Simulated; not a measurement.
# States layer by layer in B/Au(100)

The density of states of B/Au(100), projected onto the atoms of each layer (PBE, 5 × 5 k-points in the plane). Symbols along the top name the layers, the dashed line is the Fermi level. The brightest or darkest 1 % of values share one colour.

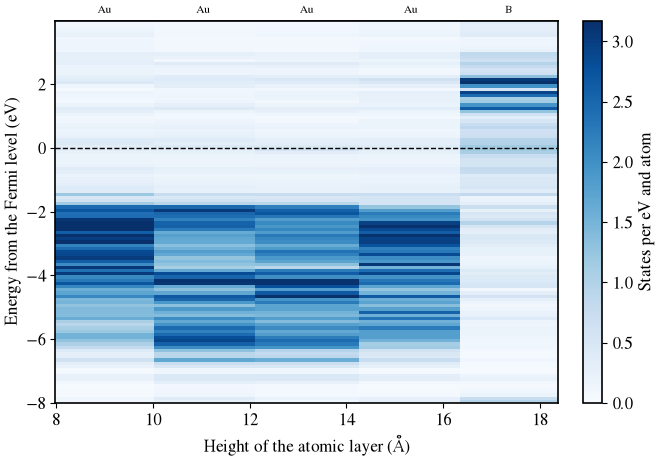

Within 1 eV of the Fermi level the B layer at 17.4 Å (one atom a cell, where full layers have four) has the most states, 0.74 per eV and atom, and the Au layers at 13.2 and 15.3 Å the fewest, 0.22. There is one B atom to 33.3 Å² of surface. B sits on the upper face alone, on top of metal atoms; whether it would rather sit elsewhere isn't told here. The lower face is bare. Spin–orbit coupling is left out.

Unless a measurement is named, the values are calculated.

The run (relaxation of atoms and DOS, PBE, BAu16, 17 atoms, k-mesh 5×5×1, cutoff 420 eV) took 3.2 min on 4 threads of Arm Neoverse V1, shared host.
